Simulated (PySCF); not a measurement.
GaNH5Br: NMR shielding calculation

The run: NMR shielding calculation of GaNH5Br. Method and program: GIAO PBE0/pcSseg-1 NMR shielding, non-relativistic, gas phase (PySCF 2.14.0).

The geometry comes from this level: GFN2-xTB. Figures and captions count atoms from 1; the log counts them from 0 in places.

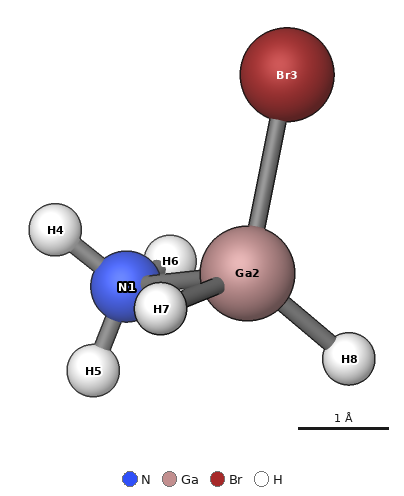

*The input geometry (ball-and-stick view, seen at a tilt; atoms are numbered from 1 in the order of the input). Sticks mark near contacts.*

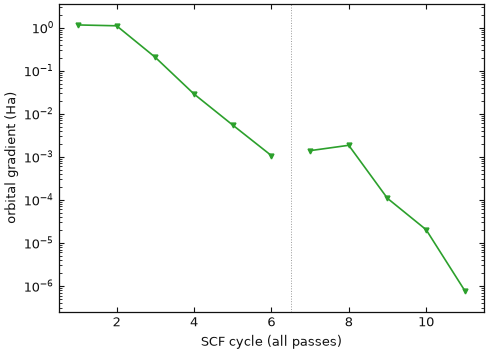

*Convergence of the self-consistent field: orbital gradient against the SCF cycle. The dotted line marks the change from a coarse to the final integration grid.*

The first 6 cycles use a coarse grid, the final grid takes over at cycle 7, and the field converges after 11 cycles in all.

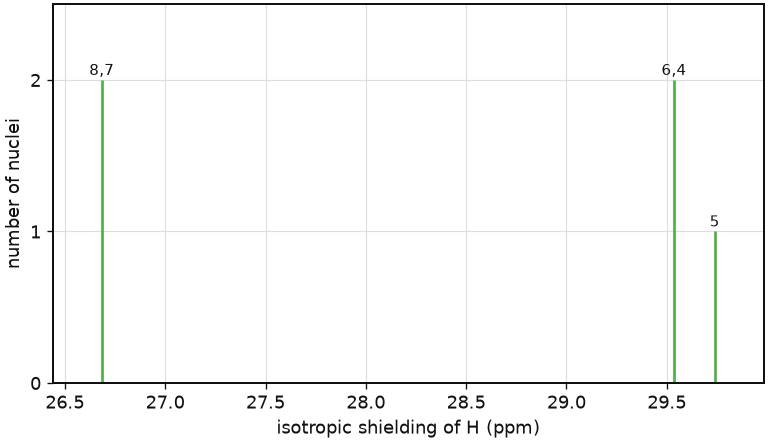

*Isotropic shieldings of the hydrogen nuclei in this fixed geometry, labelled by atom number; shielding grows to the right, so chemical shift grows to the left.*

The least shielded is H8 (26.7 ppm), the most shielded H5 (29.7 ppm).

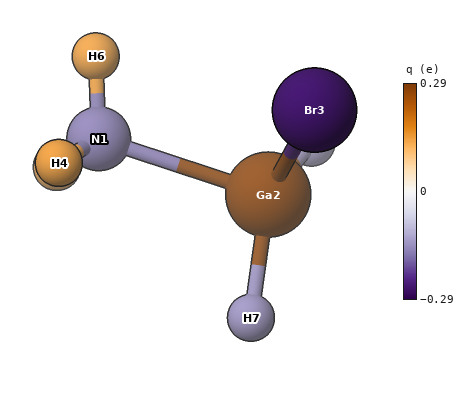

*Hirshfeld charges, as the colour of each atom (ball-and-stick view, seen at an oblique angle; atoms are numbered from 1 in the order of the input).*

By element: N −0.17, Ga +0.28, Br −0.26 and H −0.15 to +0.15 e.

The input that produced these results follows, with the program's output.

### The input
```
{"job": {"kind": "nmr", "xc": "PBE0", "basis": "pcSseg-1"}, "charge": 0, "multiplicity": 1}
N     -1.049094     0.224899     0.043309
Ga     1.054036    -0.434111    -0.150990
Br     1.994837     1.408169     0.786630
H     -1.277135     0.402965     1.023676
H     -1.719275    -0.455469    -0.312948
H     -1.194365     1.102362    -0.460649
H      1.030087    -1.699741     0.734961
H      1.169966    -0.539661    -1.688554
```

The first line tells a small driver script what to run in PySCF; the rest is the geometry in Å.

Command:
```bash
OMP_NUM_THREADS=1 python <driver script> task.json out
```

### What the program printed
```
coarse grid: 32232 points
cycle   1  E = -4555.6622044301  dE = -1.745e+00  |g| = 1.149e+00  |ddm| = 2.567e+00
cycle   2  E = -4555.6368307936  dE =  2.537e-02  |g| = 1.097e+00  |ddm| = 9.020e-01
cycle   3  E = -4555.7371208782  dE = -1.003e-01  |g| = 2.032e-01  |ddm| = 5.898e-01
cycle   4  E = -4555.7409991107  dE = -3.878e-03  |g| = 2.864e-02  |ddm| = 1.043e-01
cycle   5  E = -4555.7410510265  dE = -5.192e-05  |g| = 5.454e-03  |ddm| = 1.806e-02
cycle   6  E = -4555.7410560099  dE = -4.983e-06  |g| = 1.065e-03  |ddm| = 6.815e-03
final grid: 64216 points
cycle   7  E = -4555.7410377632  dE =  8.225e-08  |g| = 1.385e-03  |ddm| = 2.336e-03
cycle   8  E = -4555.7410374941  dE =  2.691e-07  |g| = 1.845e-03  |ddm| = 2.348e-03
cycle   9  E = -4555.7410381535  dE = -6.594e-07  |g| = 1.085e-04  |ddm| = 1.211e-03
cycle  10  E = -4555.7410381558  dE = -2.283e-09  |g| = 2.027e-05  |ddm| = 1.240e-04
cycle  11  E = -4555.7410381558  dE = -4.638e-11  |g| = 7.782e-07  |ddm| = 1.255e-05
converged SCF energy = -4555.7410381558

GIAO shielding tensors (ppm)
atom      isotropic    diamagn.    paramagn.     s11        s22        s33       span
  0 N      230.946     315.639     -84.693    221.602    223.718    247.519     25.917
  1 Ga    1429.724    2636.520   -1206.796   1329.660   1457.396   1502.117    172.456
  2 Br    2812.226    3126.130    -313.904   2545.470   2837.482   3053.725    508.256
  3 H       29.543      29.667      -0.124     23.291     26.866     38.473     15.182
  4 H       29.739      29.538       0.200     22.964     24.628     41.624     18.661
  5 H       29.528      29.649      -0.120     23.291     26.816     38.478     15.187
  6 H       26.686      27.937      -1.251     20.222     21.402     38.435     18.213
  7 H       26.682      27.927      -1.246     20.224     21.399     38.422     18.198
```

### Key numbers

```tsv
quantity	value
outcome	converged
total energy	−4555.741038 hartree
HOMO	−7.25 eV
LUMO	−0.09 eV
dipole moment	5.72 D
isotropic shielding, N	230.9 ppm
isotropic shielding, Ga	1429.7 ppm
isotropic shielding, Br	2812.2 ppm
isotropic shielding, H	26.7 to 29.7 ppm
hardware	1 CPU thread, shared host
wall time	10 s
peak memory	0.71 GiB
```

### Remarks

Spin–orbit coupling is left out, which matters for the heavy atoms.

Hardware used: one thread of Arm Neoverse V1. The machine was shared with other jobs.
